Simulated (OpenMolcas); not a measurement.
# C3H2O (SMILES O=c1cc1), step by step

We compute a single-point energy (HF/ANO-S-MB), then the energy (CASSCF(4,4)/ANO-S-VDZ), then the energy (CASPT2(4,4)/ANO-S-VDZ) of C3H2O. 

Program for the calculation: OpenMolcas 26.06.

**1. The system as given**

The species is C3H2O (6 atoms), meant as a singlet with charge 0. SMILES: `O=c1cc1`. The shape is that of a GFN2-xTB optimisation.

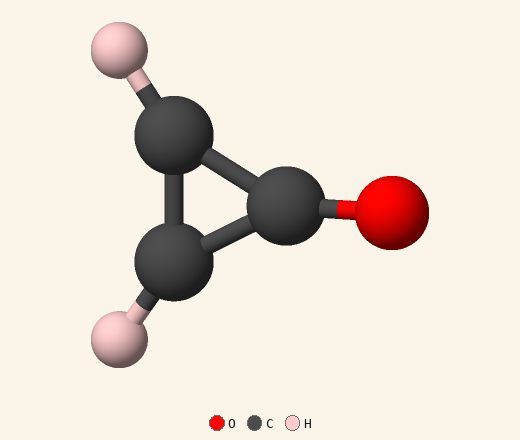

The structure, seen from a chosen angle (oxygen red, carbon dark grey, hydrogen pink).

**2. A single-point energy at HF/ANO-S-MB (run 1)**

Contents of step1.inp:

```
* C3H2O Hartree-Fock
&gateway
coord
6
angstrom
O       -0.019610      -1.852770       0.848070
C       -0.007630      -0.771420       0.353250
C        0.593690       0.234860      -0.467590
C       -0.585820       0.517640       0.123230
H        1.362040       0.611780      -1.105630
H       -1.342660       1.259910       0.248680
basis=ANO-S-MB
group=NoSym
&seward
&scf
prorbitals=0
```

Started as:

```sh
export MOLCAS_MEM=1860
pymolcas step1.inp > step1.log
```

What it wrote:

```text
--- Start Module: gateway ---
[...]
--- Stop Module: gateway /rc=_RC_ALL_IS_WELL_ ---
--- Start Module: seward ---
[...]
      Basis functions           22
--- Stop Module: seward /rc=_RC_ALL_IS_WELL_ ---
--- Start Module: scf ---
[...]
       Convergence after  12 Iterations
[...]
::    Total SCF energy                               -189.0783218483
[...]
      Total spin, S                                     0.0000000000
[...]
      Total electronic charge=   28.000000
      Total            charge=   -0.000000
[...]
      Dipole Moment (debye):
      Origin of the operator (angstrom)=   -0.0054   -0.5180    0.2371
                   X=  3.4820E-02               Y=  3.2982E+00               Z= -1.5098E+00           Total=  3.6275E+00
      Quadrupole Moment (debye*angstrom):
[...]
--- Stop Module: scf /rc=_RC_ALL_IS_WELL_ ---
[...]
```

It took 1.9 s on 1 thread of Arm Neoverse V1, shared host; peak memory 0.37 GiB.

**3. A single-point energy at CASSCF(4,4)/ANO-S-VDZ (RICD fitting) (run 2)**

Contents of step2.inp:

```
* C3H2O CASSCF

&GATEWAY
  Coord
  6
  angstrom
  O       -0.019610      -1.852770       0.848070
  C       -0.007630      -0.771420       0.353250
  C        0.593690       0.234860      -0.467590
  C       -0.585820       0.517640       0.123230
  H        1.362040       0.611780      -1.105630
  H       -1.342660       1.259910       0.248680
  Basis=ANO-S-MB
  Group=NoSym

&SEWARD

&RASSCF
  FileOrb=$CurrDir/step1.ScfOrb
  Alter=1
  1 11 14
  Spin=1
  Nactel=4 0 0
  Inactive=12
  Ras2=4
  OrbListing=Nothing
>>> COPY $Project.RunFile RUNFIL1
>>> COPY $Project.RasOrb INPORB

&GATEWAY
  Coord
  6
  angstrom
  O       -0.019610      -1.852770       0.848070
  C       -0.007630      -0.771420       0.353250
  C        0.593690       0.234860      -0.467590
  C       -0.585820       0.517640       0.123230
  H        1.362040       0.611780      -1.105630
  H       -1.342660       1.259910       0.248680
  Basis=ANO-S-VDZ
  Group=NoSym
  RICD

&SEWARD
>>> COPY $Project.RunFile RUNFIL2

&EXPBAS

&RASSCF
  FileOrb=$Project.ExpOrb
  Spin=1
  Nactel=4 0 0
  Inactive=12
  Ras2=4
  OrbListing=Nothing
  OrbAppear=Compact
```

Started as:

```sh
export MOLCAS_MEM=1860
pymolcas step2.inp > step2.log
```

What it wrote:

```text
--- Start Module: gateway ---
[...]
--- Stop Module: gateway /rc=_RC_ALL_IS_WELL_ ---
[...]
      Basis functions           22
[...]
      Number of active orbitals                  4
[...]
      Spin quantum number                      0.0
[...]
      Active orbitals                            4
[...]
      Number of CSFs                            20
[...]
      Number of root(s) required                 1
[...]
      Convergence after 12 iterations
[...]
      printout of CI-coefficients larger than  0.05 for root  1
      energy=    -189.135828
      conf/sym  1111     Coeff  Weight
             1  2200  -0.95580 0.91355
             6  2020   0.05368 0.00288
             8  2002   0.08485 0.00720
             9  ud20  -0.13880 0.01926
            11  ud02   0.12460 0.01552
            12  0220   0.14538 0.02113
[...]
      Natural orbitals and occupation numbers for root  1
      sym 1:   1.882365   1.940949   0.091097   0.085589
      ************************************************************************************************************************
      *                                                    Final results                                                     *
[...]
::    RASSCF root number  1 Total energy:   -189.13582848
[...]
      Basis functions           40
[...]
--- Start Module: expbas ---
[...]
--- Stop Module: expbas /rc=_RC_ALL_IS_WELL_ ---
--- Start Module: rasscf ---
[...]
      Convergence after 22 iterations
[...]
      Natural orbitals and occupation numbers for root  1
      sym 1:   1.910691   1.950845   0.078098   0.060366
      ************************************************************************************************************************
      *                                                    Final results                                                     *
[...]
::    RASSCF root number  1 Total energy:   -189.49051780
[...]
      Total electronic charge=   28.000000
      Total            charge=   -0.000000
[...]
      Dipole Moment (debye):
      Origin of the operator (angstrom)=   -0.0054   -0.5180    0.2371
                   X=  4.2194E-02               Y=  3.9256E+00               Z= -1.7974E+00           Total=  4.3177E+00
      Quadrupole Moment (debye*angstrom):
[...]
--- Stop Module: rasscf /rc=_RC_ALL_IS_WELL_ ---
[...]
```

Run time: 4.5 s. Hardware: 1 thread of Arm Neoverse V1, shared host; peak memory 0.37 GiB.

**4. A single-point energy at CASPT2(4,4)/ANO-S-VDZ (RICD fitting, ipea shift 0.25 Eh, pt2 variant SS) (run 3)**

Contents of step3.input:

```
* C3H2O CASPT2
>>> EXPORT MOLCAS_PRINT=2

&gateway
  coord
  6
  angstrom
  O       -0.019610      -1.852770       0.848070
  C       -0.007630      -0.771420       0.353250
  C        0.593690       0.234860      -0.467590
  C       -0.585820       0.517640       0.123230
  H        1.362040       0.611780      -1.105630
  H       -1.342660       1.259910       0.248680
  basis
  ANO-S-VDZ
  group
  NoSym
  ricd

&seward

&rasscf
  fileorb
  $CurrDir/step2.RasOrb
  spin
  1
  nactel
  4 0 0
  inactive
  12
  ras2
  4
  orblisting
  Nothing
  orbappear
  Compact

&caspt2
  imaginary
  0.2
```

Started as:

```sh
export MOLCAS_MEM=1860
pymolcas step3.input > step3.log
```

What it wrote:

```text
--- Start Module: gateway ---
[...]
--- Stop Module: gateway /rc=_RC_ALL_IS_WELL_ ---
[...]
      Basis functions           40
[...]
--- Start Module: rasscf ---
[...]
      Number of active orbitals                  4
[...]
      Spin quantum number                      0.0
[...]
      Active orbitals                            4
[...]
      Number of CSFs                            20
[...]
      Number of root(s) required                 1
[...]
      Convergence after  4 iterations
[...]
      printout of CI-coefficients larger than  0.05 for root  1
      energy=    -189.490518
      conf/sym  1111     Coeff  Weight
             1  2200  -0.96541 0.93202
             8  2002   0.10799 0.01166
             9  ud20  -0.10526 0.01108
            11  ud02   0.10282 0.01057
            12  0220   0.16063 0.02580
            14  0202   0.08185 0.00670
      Natural orbitals and occupation numbers for root  1
      sym 1:   1.910689   1.950843   0.078100   0.060368
      ************************************************************************************************************************
      *                                                    Final results                                                     *
[...]
::    RASSCF root number  1 Total energy:   -189.49051781
[...]
      Total electronic charge=   28.000000
      Total            charge=   -0.000000
[...]
      Dipole Moment (debye):
      Origin of the operator (angstrom)=   -0.0054   -0.5180    0.2371
                   X=  4.2216E-02               Y=  3.9256E+00               Z= -1.7974E+00           Total=  4.3178E+00
      Quadrupole Moment (debye*angstrom):
[...]
--- Stop Module: rasscf /rc=_RC_ALL_IS_WELL_ ---
--- Start Module: caspt2 ---
[...]
      E2 (Variational):          -0.3000017599
      Total energy:            -189.7905195693
[...]
      Reference weight:           0.89463
[...]
::    CASPT2 Root  1     Total energy:   -189.79051957
[...]
--- Stop Module: caspt2 /rc=_RC_ALL_IS_WELL_ ---
[...]
```

It took 2.1 s on 1 thread of Arm Neoverse V1, shared host; peak memory 0.083 GiB.

**5. What came out**

| quantity | value |
| --- | --- |
| run 1, HF/ANO-S-MB: total energy | -189.07832 Eh |
| run 1, HF/ANO-S-MB: dipole moment | 3.63 D |
| run 1, HF/ANO-S-MB: HOMO energy | -13.47 eV |
| run 1, HF/ANO-S-MB: LUMO energy | 0.85 eV |
| run 1, HF/ANO-S-MB: HOMO–LUMO gap | 14.33 eV |
| run 2, CASSCF(4,4)/ANO-S-VDZ: total energy | -189.49052 Eh |
| run 2, CASSCF(4,4)/ANO-S-VDZ: dipole moment (CASSCF density) | 4.32 D |
| run 3, CASPT2(4,4)/ANO-S-VDZ: total energy | -189.79052 Eh |
| run 3, CASPT2(4,4)/ANO-S-VDZ: dipole moment (CASSCF density) | 4.32 D |

What this shows: Mulliken charges (run 1, HF/ANO-S-MB) run from -0.39 on O1 to +0.32 on C2; they depend strongly on the basis.
